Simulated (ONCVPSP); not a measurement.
# Pseudopotential generation, with input and output: Ra

- system: radium (Ra, Z = 88), core [Rn], reference valence 7s2, valence charge 2.
- method: ONCV potential, PBE, non-relativistic, made with ONCVPSP 4.0.1

### Input file
```
# ATOM AND REFERENCE CONFIGURATION
# atsym  z   nc   nv     iexc    psfile
  Ra 88.00   15    1        4      upf
#
#   n    l    f
    1    0    2.00
    2    0    2.00
    2    1    6.00
    3    0    2.00
    3    1    6.00
    3    2   10.00
    4    0    2.00
    4    1    6.00
    4    2   10.00
    4    3   14.00
    5    0    2.00
    5    1    6.00
    5    2   10.00
    6    0    2.00
    6    1    6.00
    7    0    2.00
#
# PSEUDOPOTENTIAL AND OPTIMIZATION
# lmax
    2
#
#   l,   rc,      ep,       ncon, nbas, qcut
    0    4.00    0.00    4    9    1.30
    1    3.70    0.12    4    7    2.20
    2    4.00    0.04    4    8    2.80
#
# LOCAL POTENTIAL
# lloc, lpopt,  rc(5),   dvloc0
    4    5    2.80    0.00
#
# VANDERBILT-KLEINMAN-BYLANDER PROJECTORs
# l, nproj, debl
    0    3    1.00
    1    2    3.90
    2    3    0.80
#
# MODEL CORE CHARGE
# icmod, fcfact, rcfact
    0    0.00    0.00
#
# LOG DERIVATIVE ANALYSIS
# epsh1, epsh2, depsh
   -2.00    5.00    0.02
#
# OUTPUT GRID
# rlmax, drl
    6.00    0.01
#
# TEST CONFIGURATIONS
# ncnf
    4
# nvcnf
#   n    l    f
    1
    7    0    1.00
#
    1
    7    0    1.50
#
    2
    7    0    1.00
    7    1    1.00
#
    2
    7    0    1.00
    6    2    1.00
#
```

The log's header says scalar-relativistic, as this program prints it for non-relativistic runs too.

Run as:
```bash
oncvpspnr.x < Ra.dat > Ra.out
```

### Log (extracts)
```
ONCVPSP  (Optimized Norm-Conservinng Vanderbilt PSeudopotential)
scalar-relativistic version 4.0.1

#   n    l    f        energy (Ha)
    1    0    2.00    -3.3648412E+03
    2    0    2.00    -5.7738034E+02
    2    1    6.00    -5.5763782E+02
    3    0    2.00    -1.4269473E+02
    3    1    6.00    -1.3314368E+02
    3    2   10.00    -1.1530791E+02
    4    0    2.00    -3.4575275E+01
    4    1    6.00    -3.0250614E+01
    4    2   10.00    -2.2216540E+01
    4    3   14.00    -1.1171063E+01
    5    0    2.00    -7.1472914E+00
    5    1    6.00    -5.5513947E+00
    5    2   10.00    -2.8192049E+00
    6    0    2.00    -1.0466184E+00
    6    1    6.00    -6.3175950E-01
    7    0    2.00    -1.0996159E-01

Reference configufation results
  iterations    26
  all-electron total energy (Ha)   -2.30981657D+04

Begin loop to  construct optimized pseudo wave functions
and semi-local pseudopoentials for all angular momenta

   Wellstate for l =  0  n =  9
     eigenvalue =   0.8900
     asymptotic potential =   1.3900
     half-point radius =  7.4917

   Wellstate for l =  0  n = 10
     eigenvalue =   1.8900
     asymptotic potential =   2.3900
     half-point radius =  6.8325

Calculating optimized projector #   1

 for l=   0

    Fraction of norm inside rc  0.241204
    Optimizing pswf for qcut=   1.30 a_B^-1,  ecut=   0.84 Ha
    Residual kinetic energy error=  1.16D-03 Ha

    Energy error per electron        Cutoff
         Ha          eV             Ha
         0.01000     0.27211        0.43
         0.00100     0.02721        0.89
         0.00010     0.00272        2.91
         0.00001     0.00027        9.22

Calculating optimized projector #   2

 for l=   0

    Fraction of norm inside rc  0.195892
    Optimizing pswf for qcut=   1.30 a_B^-1,  ecut=   0.84 Ha
    Residual kinetic energy error=  1.85D-01 Ha

    Energy error per electron        Cutoff
         Ha          eV             Ha
         0.01000     0.27211        2.59
         0.00100     0.02721        5.95
         0.00010     0.00272       13.27
         0.00001     0.00027       18.85

Calculating optimized projector #   3

 for l=   0

    Fraction of norm inside rc  0.219675
    Optimizing pswf for qcut=   1.30 a_B^-1,  ecut=   0.84 Ha
    Residual kinetic energy error=  6.31D-01 Ha

    Energy error per electron        Cutoff
         Ha          eV             Ha
         0.01000     0.27211       15.88
         0.00100     0.02721       24.03
         0.00010     0.00272       28.48
         0.00001     0.00027       39.34

   Wellstate for l =  1  n =  8
     eigenvalue =   0.1200
     asymptotic potential =   0.6200
     half-point radius = 15.7208

   Wellstate for l =  1  n = 11
     eigenvalue =   4.0200
     asymptotic potential =   4.5200
     half-point radius =  5.9486

Calculating optimized projector #   1

 for l=   1

    Fraction of norm inside rc  0.079630
    Optimizing pswf for qcut=   2.20 a_B^-1,  ecut=   2.43 Ha
    Residual kinetic energy error=  1.66D-03 Ha
 ERROR pspot:  first pseudo wave function has node,          program will stop
 ERROR pspot: try changing psp parameters for this l
```

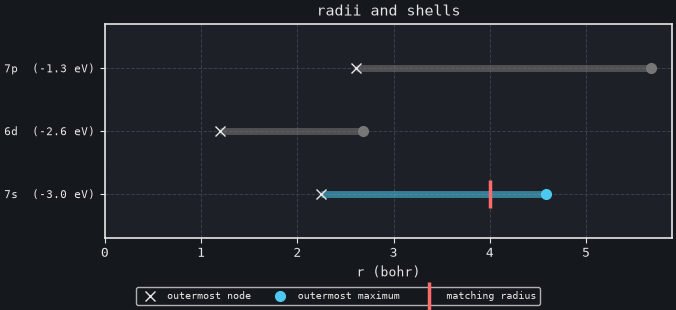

Figure 1. Outer shells of the all-electron reference atom: each bar runs from the outermost node (or the nucleus) to the outermost maximum of u(r); the tick is the radius chosen for the pseudo-wave. Shells without a tick have no pseudo-wave of their own. Levels, nodes and maxima are from ld1.x, non-relativistic.

- Radii against the shells: 7s: 4.00 bohr, between node and maximum.

### Outcome

- outcome: ended with an error
- hardware: 1 CPU thread, shared host
- wall time: 1.7 s

### What went wrong

The generator stopped with the message “ERROR pspot: first pseudo wave function has node, program will stop”. In words: the optimised pseudo-wave of the first projector has a node, so the radial equation cannot be inverted for a potential. It was at work on the p channel when it stopped.
